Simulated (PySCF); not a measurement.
# LiTl: the SCF solver's settings

Do solver options change the result for LiTl, or only the number of cycles?

The runs use PySCF 2.14.0; method and basis as typed in the scripts.

5 further runs of the same task are left out: 1 for a known fault of the program, 4 that didn't finish.

### 1 The starting structure

LiTl: 2 atoms, charge 0, spin multiplicity 1.

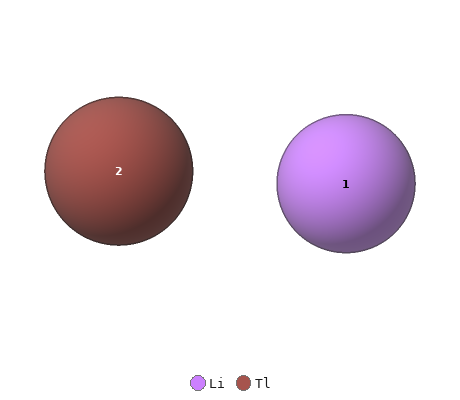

As it starts; lithium purple, thallium brown; atoms are numbered from 1 in the order of the file.

### 2 Base script

File input.py:

```python
from pyscf import gto, scf

mol = gto.M(
    atom='Li 0 0 0; Tl 0 0 2.443',
    basis='def2-svp',
    ecp={'Tl': 'def2-svp'},
    charge=0,
    spin=0,
    symmetry=True,
    verbose=4,
)
mf = scf.RHF(mol)
mf.kernel()
mf.dip_moment()
print('orbital energies (hartree):', mf.mo_energy[..., max(0, mol.nelec[1]-3):mol.nelec[0]+3].round(4))
```

On the command line:

```
$ OMP_NUM_THREADS=1 python input.py
```

Its log is not repeated here.

It gives: E(SCF) = -178.919596 Eh, 9 cycles, μ = 3.39 D.

The bond length is a typed value, not an optimised one.

### 3 DIIS space off

Variant 1 changes DIIS space: default → off.

Changes to input.py since step 2:

```diff
@@ -12,2 +12,3 @@
 mf = scf.RHF(mol)
+mf.diis = False
 mf.kernel()
```

On the command line:

```
$ OMP_NUM_THREADS=1 python input.py
```

The log of the run, shortened:

```text
[lines on the frontier levels of each cycle are left out]
PySCF version 2.14.0

[INPUT] verbose = 4
[INPUT] num. atoms = 2
[INPUT] num. electrons = 24
[INPUT] charge = 0
[INPUT] spin (= nelec alpha-beta = 2S) = 0
[INPUT] symmetry True subgroup None
[INPUT] Mole.unit = angstrom
[INPUT] Symbol           X                Y                Z      unit          X                Y                Z       unit  Magmom
[INPUT]  1 Li     0.000000000000   0.000000000000   0.000000000000 AA    0.000000000000   0.000000000000   0.000000000000 Bohr   0.0
[INPUT]  2 Tl     0.000000000000   0.000000000000   2.443000000000 AA    0.000000000000   0.000000000000   4.616600922312 Bohr   0.0

nuclear repulsion = 13.64640372
point group symmetry = Coov
symmetry origin: [0.         0.         4.45172232]
symmetry axis x: [1. 0. 0.]
symmetry axis y: [0. 1. 0.]
symmetry axis z: [0. 0. 1.]
num. orbitals of irrep A1 = 15
num. orbitals of irrep E1x = 8
num. orbitals of irrep E1y = 8
num. orbitals of irrep E2x = 2
num. orbitals of irrep E2y = 2
number of shells = 15
number of NR pGTOs = 77
number of NR cGTOs = 35
basis = def2-svp
ecp = {'Tl': 'def2-svp'}

******** <class 'pyscf.scf.hf_symm.SymAdaptedRHF'> ********
method = SymAdaptedRHF
initial guess = minao
damping factor = 0
level_shift factor = 0
DIIS disabled
SCF conv_tol = 1e-09
SCF conv_tol_grad = None
SCF max_cycles = 50
direct_scf = True
direct_scf_tol = 1e-13
Freeze 0 electrons in irreps []
    24 free electrons in irreps A1 E1x E1y E2x E2y
Set gradient conv threshold to 3.16228e-05
Initial guess from minao.
init E= -156.770054686408
cycle= 1 E= -178.567065802887  delta_E= -21.8  |g|= 1.06  |ddm|= 11.9
cycle= 2 E= -178.872093664825  delta_E= -0.305  |g|= 0.48  |ddm|= 3.64
cycle= 3 E= -178.913768251905  delta_E= -0.0417  |g|= 0.164  |ddm|= 1.07
cycle= 4 E= -178.918922603648  delta_E= -0.00515  |g|= 0.0559  |ddm|= 0.411
cycle= 5 E= -178.91951892732  delta_E= -0.000596  |g|= 0.0192  |ddm|= 0.133
cycle= 6 E= -178.919587313526  delta_E= -6.84e-05  |g|= 0.00628  |ddm|= 0.0463
cycle= 7 E= -178.919595310739  delta_E= -8e-06  |g|= 0.00216  |ddm|= 0.0153
cycle= 8 E= -178.91959630568  delta_E= -9.95e-07  |g|= 0.000705  |ddm|= 0.00575
cycle= 9 E= -178.919596445447  delta_E= -1.4e-07  |g|= 0.000254  |ddm|= 0.00189
cycle= 10 E= -178.919596469188  delta_E= -2.37e-08  |g|= 8.53e-05  |ddm|= 0.000893
cycle= 11 E= -178.919596474153  delta_E= -4.97e-09  |g|= 3.57e-05  |ddm|= 0.000324
cycle= 12 E= -178.91959647537  delta_E= -1.22e-09  |g|= 1.43e-05  |ddm|= 0.000186
cycle= 13 E= -178.919596475695  delta_E= -3.25e-10  |g|= 7.31e-06  |ddm|= 8.17e-05
Extra cycle  E= -178.919596475786  delta_E= -9.1e-11  |g|= 3.55e-06  |ddm|= 4.68e-05
converged SCF energy = -178.919596475786
Dipole moment(X, Y, Z, Debye):  0.00000,  0.00000, -3.38495
orbital energies (hartree): [-0.8212 -0.4558 -0.1711  0.0176  0.0235  0.0235]
```

Run time: 0.62 s. Hardware: 1 thread of Arm Neoverse V2, shared host.

Result: E(SCF) = -178.919596 Eh (no change), 13 cycles, μ = 3.38 D.

### 4 Initial guess hcore

Variant 2 changes initial guess: minao → hcore.

Changes to input.py since step 2:

```diff
@@ -12,2 +12,3 @@
 mf = scf.RHF(mol)
+mf.init_guess = 'hcore'
 mf.kernel()
```

On the command line:

```
$ OMP_NUM_THREADS=1 python input.py
```

The log of the run, shortened:

```text
[lines on the frontier levels of each cycle are left out]
[... 32 set-up lines left out, the same as in an earlier log ...]
initial guess = hcore
[... 2 set-up lines left out, the same as in an earlier log ...]
DIIS = <class 'pyscf.scf.diis.CDIIS'>
diis_start_cycle = 1
diis_space = 8
diis_damp = 0
[... 8 set-up lines left out, the same as in an earlier log ...]
Initial guess from hcore.
init E= -175.669791744434
cycle= 1 E= -178.12836738267  delta_E= -2.46  |g|= 1.68  |ddm|= 13.8
cycle= 2 E= -178.713104259802  delta_E= -0.585  |g|= 0.746  |ddm|= 4.08
cycle= 3 E= -178.910158944286  delta_E= -0.197  |g|= 0.0931  |ddm|= 1.89
cycle= 4 E= -178.918991261807  delta_E= -0.00883  |g|= 0.0292  |ddm|= 0.494
cycle= 5 E= -178.91954188038  delta_E= -0.000551  |g|= 0.00722  |ddm|= 0.106
cycle= 6 E= -178.919593176684  delta_E= -5.13e-05  |g|= 0.00134  |ddm|= 0.0419
cycle= 7 E= -178.919596284062  delta_E= -3.11e-06  |g|= 0.000286  |ddm|= 0.0112
cycle= 8 E= -178.919596460335  delta_E= -1.76e-07  |g|= 7.95e-05  |ddm|= 0.00233
cycle= 9 E= -178.919596474812  delta_E= -1.45e-08  |g|= 1.89e-05  |ddm|= 0.000713
cycle= 10 E= -178.919596475808  delta_E= -9.95e-10  |g|= 2.64e-06  |ddm|= 0.000264
Extra cycle  E= -178.919596475819  delta_E= -1.15e-11  |g|= 1.12e-06  |ddm|= 2.35e-05
converged SCF energy = -178.919596475819
Dipole moment(X, Y, Z, Debye):  0.00000,  0.00000, -3.38526
orbital energies (hartree): [-0.8212 -0.4558 -0.1711  0.0176  0.0235  0.0235]
```

It took 0.61 s on 1 thread of Arm Neoverse V2, shared host.

Result: E(SCF) = -178.919596 Eh (no change), 10 cycles, μ = 3.39 D.

### 5 Point-group symmetry off

Variant 3 changes point-group symmetry: on → off.

Changes to input.py since step 2:

```diff
@@ -8,3 +8,2 @@
     spin=0,
-    symmetry=True,
     verbose=4,
```

On the command line:

```
$ OMP_NUM_THREADS=1 python input.py
```

The log of the run, shortened:

```text
[lines on the frontier levels of each cycle are left out]
[... 7 set-up lines left out, the same as in an earlier log ...]
[INPUT] symmetry False subgroup None
[... 12 set-up lines left out, the same as in an earlier log ...]
******** <class 'pyscf.scf.hf.RHF'> ********
method = RHF
[... 14 set-up lines left out, the same as in an earlier log ...]
init E= -156.770054686408
cycle= 1 E= -178.567065802887  delta_E= -21.8  |g|= 1.06  |ddm|= 11.9
cycle= 2 E= -178.872093664825  delta_E= -0.305  |g|= 0.48  |ddm|= 3.64
cycle= 3 E= -178.918995527627  delta_E= -0.0469  |g|= 0.0256  |ddm|= 0.806
cycle= 4 E= -178.919546208838  delta_E= -0.000551  |g|= 0.00679  |ddm|= 0.098
cycle= 5 E= -178.919595556271  delta_E= -4.93e-05  |g|= 0.000754  |ddm|= 0.042
cycle= 6 E= -178.919596337566  delta_E= -7.81e-07  |g|= 0.000208  |ddm|= 0.00604
cycle= 7 E= -178.919596462802  delta_E= -1.25e-07  |g|= 6.52e-05  |ddm|= 0.00272
cycle= 8 E= -178.919596475311  delta_E= -1.25e-08  |g|= 1.6e-05  |ddm|= 0.000926
cycle= 9 E= -178.919596475812  delta_E= -5.01e-10  |g|= 2.28e-06  |ddm|= 0.000169
Extra cycle  E= -178.91959647582  delta_E= -8.04e-12  |g|= 1.08e-06  |ddm|= 1.32e-05
converged SCF energy = -178.91959647582
Dipole moment(X, Y, Z, Debye): -0.00000, -0.00000, -3.38514
orbital energies (hartree): [-0.8212 -0.4558 -0.1711  0.0176  0.0235  0.0235]
```

Run time: 0.64 s. Hardware: 1 thread of Arm Neoverse V2, shared host.

Result: E(SCF) = -178.919596 Eh (no change), 9 cycles, μ = 3.39 D.

### 6 Cycle limit 200

Variant 4 changes cycle limit: 50 → 200.

Changes to input.py since step 2:

```diff
@@ -12,2 +12,3 @@
 mf = scf.RHF(mol)
+mf.max_cycle = 200
 mf.kernel()
```

On the command line:

```
$ OMP_NUM_THREADS=1 python input.py
```

The log of the run, shortened:

```text
[lines on the frontier levels of each cycle are left out]
[... 41 set-up lines left out, the same as in an earlier log ...]
SCF max_cycles = 200
[... 6 set-up lines left out, the same as in an earlier log ...]
init E= -156.770054686408
cycle= 1 E= -178.567065802887  delta_E= -21.8  |g|= 1.06  |ddm|= 11.9
cycle= 2 E= -178.872093664825  delta_E= -0.305  |g|= 0.48  |ddm|= 3.64
cycle= 3 E= -178.918995527628  delta_E= -0.0469  |g|= 0.0256  |ddm|= 0.806
cycle= 4 E= -178.919546208838  delta_E= -0.000551  |g|= 0.00679  |ddm|= 0.098
cycle= 5 E= -178.919595556271  delta_E= -4.93e-05  |g|= 0.000754  |ddm|= 0.042
cycle= 6 E= -178.919596337566  delta_E= -7.81e-07  |g|= 0.000208  |ddm|= 0.00604
cycle= 7 E= -178.919596462802  delta_E= -1.25e-07  |g|= 6.52e-05  |ddm|= 0.00272
cycle= 8 E= -178.919596475311  delta_E= -1.25e-08  |g|= 1.6e-05  |ddm|= 0.000926
cycle= 9 E= -178.919596475812  delta_E= -5.01e-10  |g|= 2.28e-06  |ddm|= 0.000169
Extra cycle  E= -178.91959647582  delta_E= -8.27e-12  |g|= 1.08e-06  |ddm|= 1.32e-05
converged SCF energy = -178.91959647582
Dipole moment(X, Y, Z, Debye):  0.00000,  0.00000, -3.38514
orbital energies (hartree): [-0.8212 -0.4558 -0.1711  0.0176  0.0235  0.0235]
```

Run time: 0.63 s. Hardware: 1 thread of Arm Neoverse V2, shared host.

Result: E(SCF) = -178.919596 Eh (no change), 9 cycles, μ = 3.39 D.

### 7 All runs together

| run | E(SCF) (hartree) | from base (eV) | cycles | gap (eV) | SCF dipole (D) |
| --- | --- | --- | --- | --- | --- |
| base | -178.919596 | 0 | 9 | 5.13 | 3.39 |
| DIIS space off | -178.919596 | 0.0000 | 13 | 5.13 | 3.38 |
| initial guess hcore | -178.919596 | 0.0000 | 10 | 5.13 | 3.39 |
| point-group symmetry off | -178.919596 | 0.0000 | 9 | 5.13 | 3.39 |
| cycle limit 200 | -178.919596 | 0.0000 | 9 | 5.13 | 3.39 |

Wall time on 1 thread of Arm Neoverse V2, shared host, start-up included: base 0.67 s; DIIS space off 0.62 s; initial guess hcore 0.61 s; point-group symmetry off 0.64 s; cycle limit 200 0.63 s.

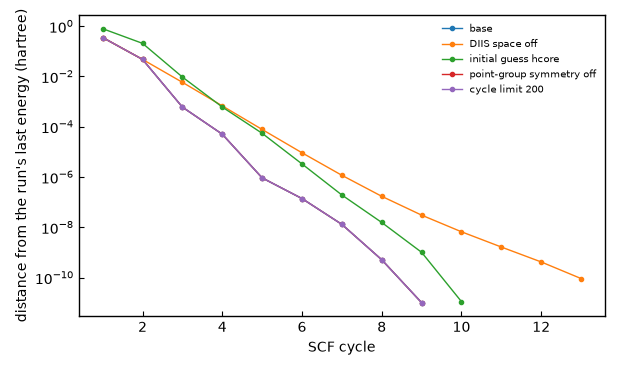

How each run approaches its own final energy.

**Reading.** The SCF energy stays the same, to the digits that matter, with DIIS space off or initial guess hcore or point-group symmetry off or cycle limit 200. The base needs 9 cycles and the run with DIIS space off needs 13.
